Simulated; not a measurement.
Molecular dynamics, with input and output: WHOF$_{5}$ (part 1 of 3)

WHOF$_{5}$, computed with RHF/def2-SVP.

It belongs to a series of runs on one base structure; here: dynamics from the last frame of an earlier run.

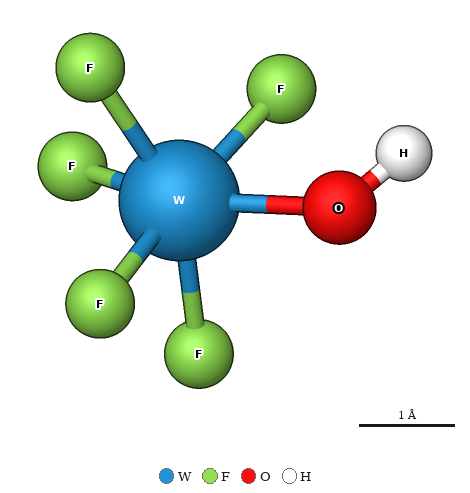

**Figure 1.** The structure as given in the input (ball-and-stick view, seen at a tilt). Sticks mark near contacts. Bond lengths as drawn: F–W 1.80 to 1.89 Å, H–O 0.90 Å and O–W 1.88 Å.

**The input**
```yaml
crystal:
  periodic: [false, false, false]
  atoms:
    - { symbol: W, position_ang: [0.044866, 0.044924, -0.003582] }
    - { symbol: F, position_ang: [-0.232969, 0.231325, 1.768674] }
    - { symbol: F, position_ang: [1.82167, -0.22205, 0.541253] }
    - { symbol: F, position_ang: [0.155308, 1.927956, 0.158744] }
    - { symbol: F, position_ang: [-1.783871, -0.253603, -0.037626] }
    - { symbol: F, position_ang: [0.088464, -1.754239, -0.465269] }
    - { symbol: O, position_ang: [0.114817, 0.665223, -1.772061] }
    - { symbol: H, position_ang: [0.332977, 1.504842, -2.018224] }
basis:
  gaussian: { orbitals: def2-SVP }
hamiltonian:
  xc: hf
md:
  timestep: 1.0
  n_steps: 156
  ensemble: nvt_nose_hoover
  temperature: 200.0
  initial_velocities: maxwell_boltzmann
  seed: 421490
  nose_hoover: { tau: 100.0, chain_length: 5 }
```

Machine: 2 threads of AMD EPYC 7571, 12 GiB of memory available, shared host.

Launch command:
```bash
dft run input.yaml --threads 2 --pin off --max-ram 3072MiB --backend cpu --events-out ev --progress --plain --runs-dir out
```

**Log**
```
Engine: dft, x86_64-unknown-linux-gnu
Functional definition: HF
  exchange = exact_x
  correlation = 0
1245 factors; integrals over basis functions are off by at most 4.8e-4 eV
mean field evaluation 1: about -17368.5211 eV, gradient 8.1e1 eV
mean field evaluation 2: about -17368.7589 eV, gradient 8.2e1 eV
mean field evaluation 4: about -17380.5896 eV, gradient 4.9e0 eV
mean field evaluation 8: about -17380.6939 eV, gradient 8.9e-1 eV
mean field -17380.69625955 eV, -638.7288064795 hartree, gradient 8.8e-5 eV, S^2 0.000000; 0 other end points of the search recorded, 0 dependent functions left out
the calculation of the forces begins
reference -17380.69625955 eV, -638.7288064795 hartree; 34, 34 occupied and 87, 87 virtual orbitals, 1245 factors
md step     0: t =     0.00 fs  T =   200.0 K  F+E_penalty+E_count = -17380.69625955 eV  E_kin = 0.155112 eV  conserved = -17380.54114755 eV  (43 SCF iters)
these checks for a lower state are left out or cut short: starts, cluster_reference, orbital_swaps, neighbouring_geometries, increment
1245 factors; integrals over basis functions are off by at most 5.6e-4 eV
mean field evaluation 16: about -17380.2984 eV, gradient 3.5e-2 eV
mean field -17380.77035723 eV, -638.7315295189 hartree, gradient 2.5e-5 eV, S^2 0.000000; 0 other end points of the search recorded, 0 dependent functions left out
the calculation of the forces begins
reference -17380.77035723 eV, -638.7315295189 hartree; 34, 34 occupied and 87, 87 virtual orbitals, 1245 factors
md step     1: t =     1.00 fs  T =   282.1 K  F+E_penalty+E_count = -17380.77035723 eV  E_kin = 0.218765 eV  conserved = -17380.55159032 eV  (42 SCF iters)
[... from here on the SCF iterations and repeated set-up lines of each step are left out, up to the last step ...]
md step     2: t =     2.00 fs  T =   345.8 K  F+E_penalty+E_count = -17380.82284182 eV  E_kin = 0.268217 eV  conserved = -17380.55459996 eV  (43 SCF iters)
md step     3: t =     3.00 fs  T =   321.3 K  F+E_penalty+E_count = -17380.79676687 eV  E_kin = 0.249186 eV  conserved = -17380.54749823 eV  (43 SCF iters)
md step     4: t =     4.00 fs  T =   312.4 K  F+E_penalty+E_count = -17380.78662655 eV  E_kin = 0.242262 eV  conserved = -17380.54419675 eV  (43 SCF iters)
md step     5: t =     5.00 fs  T =   379.4 K  F+E_penalty+E_count = -17380.84275488 eV  E_kin = 0.294239 eV  conserved = -17380.54822091 eV  (43 SCF iters)
md step     6: t =     6.00 fs  T =   449.4 K  F+E_penalty+E_count = -17380.90426263 eV  E_kin = 0.348536 eV  conserved = -17380.55522133 eV  (42 SCF iters)
md step     7: t =     7.00 fs  T =   422.1 K  F+E_penalty+E_count = -17380.87926484 eV  E_kin = 0.327354 eV  conserved = -17380.55110553 eV  (41 SCF iters)
md step     8: t =     8.00 fs  T =   378.3 K  F+E_penalty+E_count = -17380.83655176 eV  E_kin = 0.293391 eV  conserved = -17380.54201181 eV  (41 SCF iters)
md step     9: t =     9.00 fs  T =   428.0 K  F+E_penalty+E_count = -17380.88584878 eV  E_kin = 0.331936 eV  conserved = -17380.55235685 eV  (42 SCF iters)
md step    10: t =    10.00 fs  T =   443.6 K  F+E_penalty+E_count = -17380.90096162 eV  E_kin = 0.344037 eV  conserved = -17380.55485342 eV  (43 SCF iters)
md step    11: t =    11.00 fs  T =   366.1 K  F+E_penalty+E_count = -17380.83419219 eV  E_kin = 0.283970 eV  conserved = -17380.54760002 eV  (43 SCF iters)
md step    12: t =    12.00 fs  T =   305.4 K  F+E_penalty+E_count = -17380.78413066 eV  E_kin = 0.236860 eV  conserved = -17380.54414748 eV  (42 SCF iters)
md step    13: t =    13.00 fs  T =   325.1 K  F+E_penalty+E_count = -17380.80371115 eV  E_kin = 0.252126 eV  conserved = -17380.54796081 eV  (43 SCF iters)
md step    14: t =    14.00 fs  T =   355.9 K  F+E_penalty+E_count = -17380.83500527 eV  E_kin = 0.276042 eV  conserved = -17380.55476401 eV  (41 SCF iters)
md step    15: t =    15.00 fs  T =   301.3 K  F+E_penalty+E_count = -17380.78887435 eV  E_kin = 0.233652 eV  conserved = -17380.55043189 eV  (41 SCF iters)
md step    16: t =    16.00 fs  T =   245.2 K  F+E_penalty+E_count = -17380.73676392 eV  E_kin = 0.190195 eV  conserved = -17380.54126486 eV  (42 SCF iters)
md step    17: t =    17.00 fs  T =   298.7 K  F+E_penalty+E_count = -17380.78917369 eV  E_kin = 0.231688 eV  conserved = -17380.55165612 eV  (43 SCF iters)
md step    18: t =    18.00 fs  T =   333.9 K  F+E_penalty+E_count = -17380.81953109 eV  E_kin = 0.258946 eV  conserved = -17380.55411909 eV  (42 SCF iters)
md step    19: t =    19.00 fs  T =   291.7 K  F+E_penalty+E_count = -17380.78037310 eV  E_kin = 0.226203 eV  conserved = -17380.54704504 eV  (42 SCF iters)
md step    20: t =    20.00 fs  T =   277.9 K  F+E_penalty+E_count = -17380.76733904 eV  E_kin = 0.215546 eV  conserved = -17380.54404496 eV  (67 SCF iters)
md step    21: t =    21.00 fs  T =   346.9 K  F+E_penalty+E_count = -17380.82598557 eV  E_kin = 0.269051 eV  conserved = -17380.54848039 eV  (42 SCF iters)
md step    22: t =    22.00 fs  T =   418.1 K  F+E_penalty+E_count = -17380.88911262 eV  E_kin = 0.324255 eV  conserved = -17380.55549255 eV  (40 SCF iters)
md step    23: t =    23.00 fs  T =   393.7 K  F+E_penalty+E_count = -17380.86615915 eV  E_kin = 0.305333 eV  conserved = -17380.55043037 eV  (40 SCF iters)
md step    24: t =    24.00 fs  T =   366.6 K  F+E_penalty+E_count = -17380.83790102 eV  E_kin = 0.284349 eV  conserved = -17380.54213184 eV  (41 SCF iters)
md step    25: t =    25.00 fs  T =   435.8 K  F+E_penalty+E_count = -17380.90374679 eV  E_kin = 0.338003 eV  conserved = -17380.55318243 eV  (43 SCF iters)
md step    26: t =    26.00 fs  T =   462.6 K  F+E_penalty+E_count = -17380.92728352 eV  E_kin = 0.358769 eV  conserved = -17380.55459332 eV  (42 SCF iters)
md step    27: t =    27.00 fs  T =   401.1 K  F+E_penalty+E_count = -17380.87366254 eV  E_kin = 0.311075 eV  conserved = -17380.54727449 eV  (42 SCF iters)
md step    28: t =    28.00 fs  T =   363.4 K  F+E_penalty+E_count = -17380.84305444 eV  E_kin = 0.281865 eV  conserved = -17380.54458006 eV  (43 SCF iters)
md step    29: t =    29.00 fs  T =   398.8 K  F+E_penalty+E_count = -17380.87651927 eV  E_kin = 0.309267 eV  conserved = -17380.54929590 eV  (43 SCF iters)
md step    30: t =    30.00 fs  T =   423.4 K  F+E_penalty+E_count = -17380.90353450 eV  E_kin = 0.328405 eV  conserved = -17380.55565336 eV  (42 SCF iters)
md step    31: t =    31.00 fs  T =   355.0 K  F+E_penalty+E_count = -17380.84538574 eV  E_kin = 0.275349 eV  conserved = -17380.54905744 eV  (42 SCF iters)
md step    32: t =    32.00 fs  T =   305.1 K  F+E_penalty+E_count = -17380.80129999 eV  E_kin = 0.236659 eV  conserved = -17380.54234393 eV  (43 SCF iters)
md step    33: t =    33.00 fs  T =   353.6 K  F+E_penalty+E_count = -17380.85149267 eV  E_kin = 0.274228 eV  conserved = -17380.55361680 eV  (43 SCF iters)
md step    34: t =    34.00 fs  T =   356.8 K  F+E_penalty+E_count = -17380.85542582 eV  E_kin = 0.276738 eV  conserved = -17380.55354133 eV  (42 SCF iters)
md step    35: t =    35.00 fs  T =   291.6 K  F+E_penalty+E_count = -17380.79901550 eV  E_kin = 0.226149 eV  conserved = -17380.54631266 eV  (44 SCF iters)
md step    36: t =    36.00 fs  T =   272.3 K  F+E_penalty+E_count = -17380.78334804 eV  E_kin = 0.211176 eV  conserved = -17380.54437067 eV  (45 SCF iters)
md step    37: t =    37.00 fs  T =   334.2 K  F+E_penalty+E_count = -17380.83810092 eV  E_kin = 0.259227 eV  conserved = -17380.54970639 eV  (43 SCF iters)
md step    38: t =    38.00 fs  T =   383.9 K  F+E_penalty+E_count = -17380.88402241 eV  E_kin = 0.297734 eV  conserved = -17380.55546417 eV  (43 SCF iters)
md step    39: t =    39.00 fs  T =   350.6 K  F+E_penalty+E_count = -17380.85208785 eV  E_kin = 0.271880 eV  conserved = -17380.54763740 eV  (43 SCF iters)
md step    40: t =    40.00 fs  T =   355.2 K  F+E_penalty+E_count = -17380.85310332 eV  E_kin = 0.275486 eV  conserved = -17380.54332315 eV  (44 SCF iters)
md step    41: t =    41.00 fs  T =   447.0 K  F+E_penalty+E_count = -17380.93753717 eV  E_kin = 0.346653 eV  conserved = -17380.55457318 eV  (43 SCF iters)
md step    42: t =    42.00 fs  T =   478.3 K  F+E_penalty+E_count = -17380.96282139 eV  E_kin = 0.370962 eV  conserved = -17380.55313360 eV  (43 SCF iters)
md step    43: t =    43.00 fs  T =   447.5 K  F+E_penalty+E_count = -17380.93460709 eV  E_kin = 0.347030 eV  conserved = -17380.54633626 eV  (43 SCF iters)
md step    44: t =    44.00 fs  T =   464.7 K  F+E_penalty+E_count = -17380.94964491 eV  E_kin = 0.360410 eV  conserved = -17380.54542172 eV  (43 SCF iters)
md step    45: t =    45.00 fs  T =   546.1 K  F+E_penalty+E_count = -17381.02179844 eV  E_kin = 0.423550 eV  conserved = -17380.55147115 eV  (42 SCF iters)
md step    46: t =    46.00 fs  T =   587.9 K  F+E_penalty+E_count = -17381.06241269 eV  E_kin = 0.455953 eV  conserved = -17380.55620389 eV  (42 SCF iters)
md step    47: t =    47.00 fs  T =   539.5 K  F+E_penalty+E_count = -17381.01923776 eV  E_kin = 0.418451 eV  conserved = -17380.54690817 eV  (41 SCF iters)
md step    48: t =    48.00 fs  T =   536.3 K  F+E_penalty+E_count = -17381.01872358 eV  E_kin = 0.415906 eV  conserved = -17380.54533426 eV  (41 SCF iters)
md step    49: t =    49.00 fs  T =   596.3 K  F+E_penalty+E_count = -17381.07962729 eV  E_kin = 0.462481 eV  conserved = -17380.55571145 eV  (42 SCF iters)
md step    50: t =    50.00 fs  T =   578.7 K  F+E_penalty+E_count = -17381.06699704 eV  E_kin = 0.448779 eV  conserved = -17380.55251029 eV  (42 SCF iters)
md step    51: t =    51.00 fs  T =   510.6 K  F+E_penalty+E_count = -17381.01187960 eV  E_kin = 0.395983 eV  conserved = -17380.54607241 eV  (42 SCF iters)
md step    52: t =    52.00 fs  T =   499.6 K  F+E_penalty+E_count = -17381.00734354 eV  E_kin = 0.387457 eV  conserved = -17380.54611916 eV  (66 SCF iters)
md step    53: t =    53.00 fs  T =   544.2 K  F+E_penalty+E_count = -17381.05255802 eV  E_kin = 0.422063 eV  conserved = -17380.55252901 eV  (41 SCF iters)
md step    54: t =    54.00 fs  T =   539.7 K  F+E_penalty+E_count = -17381.05631281 eV  E_kin = 0.418558 eV  conserved = -17380.55529435 eV  (40 SCF iters)
md step    55: t =    55.00 fs  T =   470.5 K  F+E_penalty+E_count = -17380.99657186 eV  E_kin = 0.364869 eV  conserved = -17380.54493262 eV  (41 SCF iters)
md step    56: t =    56.00 fs  T =   478.8 K  F+E_penalty+E_count = -17381.00934184 eV  E_kin = 0.371375 eV  conserved = -17380.54704826 eV  (42 SCF iters)
md step    57: t =    57.00 fs  T =   539.1 K  F+E_penalty+E_count = -17381.06940603 eV  E_kin = 0.418120 eV  conserved = -17380.55581604 eV  (42 SCF iters)
md step    58: t =    58.00 fs  T =   522.6 K  F+E_penalty+E_count = -17381.05686893 eV  E_kin = 0.405292 eV  conserved = -17380.55124093 eV  (42 SCF iters)
md step    59: t =    59.00 fs  T =   481.0 K  F+E_penalty+E_count = -17381.02394072 eV  E_kin = 0.373075 eV  conserved = -17380.54582259 eV  (41 SCF iters)
md step    60: t =    60.00 fs  T =   506.7 K  F+E_penalty+E_count = -17381.04999889 eV  E_kin = 0.392977 eV  conserved = -17380.54725217 eV  (42 SCF iters)
md step    61: t =    61.00 fs  T =   572.7 K  F+E_penalty+E_count = -17381.11318389 eV  E_kin = 0.444199 eV  conserved = -17380.55394180 eV  (40 SCF iters)
md step    62: t =    62.00 fs  T =   574.2 K  F+E_penalty+E_count = -17381.12064791 eV  E_kin = 0.445343 eV  conserved = -17380.55452894 eV  (40 SCF iters)
md step    63: t =    63.00 fs  T =   526.4 K  F+E_penalty+E_count = -17381.07922106 eV  E_kin = 0.408233 eV  conserved = -17380.54458979 eV  (40 SCF iters)
md step    64: t =    64.00 fs  T =   557.5 K  F+E_penalty+E_count = -17381.11430078 eV  E_kin = 0.432409 eV  conserved = -17380.54985015 eV  (42 SCF iters)
md step    65: t =    65.00 fs  T =   604.0 K  F+E_penalty+E_count = -17381.16279014 eV  E_kin = 0.468420 eV  conserved = -17380.55616388 eV  (42 SCF iters)
md step    66: t =    66.00 fs  T =   565.9 K  F+E_penalty+E_count = -17381.13412662 eV  E_kin = 0.438905 eV  conserved = -17380.55068331 eV  (41 SCF iters)
md step    67: t =    67.00 fs  T =   516.9 K  F+E_penalty+E_count = -17381.09766425 eV  E_kin = 0.400903 eV  conserved = -17380.54626434 eV  (43 SCF iters)
md step    68: t =    68.00 fs  T =   534.2 K  F+E_penalty+E_count = -17381.11927193 eV  E_kin = 0.414280 eV  conserved = -17380.54863380 eV  (42 SCF iters)
md step    69: t =    69.00 fs  T =   574.5 K  F+E_penalty+E_count = -17381.16310112 eV  E_kin = 0.445571 eV  conserved = -17380.55491211 eV  (42 SCF iters)
md step    70: t =    70.00 fs  T =   544.7 K  F+E_penalty+E_count = -17381.14465935 eV  E_kin = 0.422428 eV  conserved = -17380.55321299 eV  (42 SCF iters)
md step    71: t =    71.00 fs  T =   490.2 K  F+E_penalty+E_count = -17381.09965014 eV  E_kin = 0.380183 eV  conserved = -17380.54447120 eV  (42 SCF iters)
md step    72: t =    72.00 fs  T =   520.5 K  F+E_penalty+E_count = -17381.13608344 eV  E_kin = 0.403697 eV  conserved = -17380.55151234 eV  (43 SCF iters)
md step    73: t =    73.00 fs  T =   549.6 K  F+E_penalty+E_count = -17381.16887456 eV  E_kin = 0.426215 eV  conserved = -17380.55552193 eV  (43 SCF iters)
md step    74: t =    74.00 fs  T =   507.0 K  F+E_penalty+E_count = -17381.13636331 eV  E_kin = 0.393203 eV  conserved = -17380.54979968 eV  (43 SCF iters)
md step    75: t =    75.00 fs  T =   475.5 K  F+E_penalty+E_count = -17381.11445873 eV  E_kin = 0.368769 eV  conserved = -17380.54652260 eV  (44 SCF iters)
md step    76: t =    76.00 fs  T =   512.3 K  F+E_penalty+E_count = -17381.15220252 eV  E_kin = 0.397337 eV  conserved = -17380.54985538 eV  (43 SCF iters)
md step    77: t =    77.00 fs  T =   557.9 K  F+E_penalty+E_count = -17381.19965227 eV  E_kin = 0.432663 eV  conserved = -17380.55563870 eV  (43 SCF iters)
md step    78: t =    78.00 fs  T =   531.4 K  F+E_penalty+E_count = -17381.18190656 eV  E_kin = 0.412116 eV  conserved = -17380.55197173 eV  (41 SCF iters)
md step    79: t =    79.00 fs  T =   501.5 K  F+E_penalty+E_count = -17381.15816199 eV  E_kin = 0.388908 eV  conserved = -17380.54529938 eV  (42 SCF iters)
md step    80: t =    80.00 fs  T =   548.8 K  F+E_penalty+E_count = -17381.20937125 eV  E_kin = 0.425647 eV  conserved = -17380.55354080 eV  (42 SCF iters)
md step    81: t =    81.00 fs  T =   569.5 K  F+E_penalty+E_count = -17381.23388152 eV  E_kin = 0.441712 eV  conserved = -17380.55535863 eV  (43 SCF iters)
md step    82: t =    82.00 fs  T =   522.5 K  F+E_penalty+E_count = -17381.19812995 eV  E_kin = 0.405260 eV  conserved = -17380.54959476 eV  (43 SCF iters)
md step    83: t =    83.00 fs  T =   495.7 K  F+E_penalty+E_count = -17381.18117534 eV  E_kin = 0.384425 eV  conserved = -17380.54747292 eV  (41 SCF iters)
md step    84: t =    84.00 fs  T =   526.0 K  F+E_penalty+E_count = -17381.21484659 eV  E_kin = 0.407908 eV  conserved = -17380.55167805 eV  (70 SCF iters)
md step    85: t =    85.00 fs  T =   541.1 K  F+E_penalty+E_count = -17381.23750522 eV  E_kin = 0.419684 eV  conserved = -17380.55634836 eV  (40 SCF iters)
md step    86: t =    86.00 fs  T =   484.1 K  F+E_penalty+E_count = -17381.19322367 eV  E_kin = 0.375444 eV  conserved = -17380.55037787 eV  (40 SCF iters)
md step    87: t =    87.00 fs  T =   449.1 K  F+E_penalty+E_count = -17381.16768909 eV  E_kin = 0.348295 eV  conserved = -17380.54664985 eV  (40 SCF iters)
md step    88: t =    88.00 fs  T =   480.6 K  F+E_penalty+E_count = -17381.20582934 eV  E_kin = 0.372722 eV  conserved = -17380.55510876 eV  (41 SCF iters)
md step    89: t =    89.00 fs  T =   468.4 K  F+E_penalty+E_count = -17381.20084198 eV  E_kin = 0.363271 eV  conserved = -17380.55427491 eV  (41 SCF iters)
md step    90: t =    90.00 fs  T =   410.5 K  F+E_penalty+E_count = -17381.15515518 eV  E_kin = 0.318364 eV  conserved = -17380.54865650 eV  (42 SCF iters)
md step    91: t =    91.00 fs  T =   396.8 K  F+E_penalty+E_count = -17381.14824544 eV  E_kin = 0.307756 eV  conserved = -17380.54798846 eV  (42 SCF iters)
md step    92: t =    92.00 fs  T =   438.5 K  F+E_penalty+E_count = -17381.19003458 eV  E_kin = 0.340048 eV  conserved = -17380.55305163 eV  (40 SCF iters)
```

The run behind this (8 atoms in its input) took 13 min of wall time on 2 threads of AMD EPYC 7571. The machine was shared with other jobs. The program was a development build.
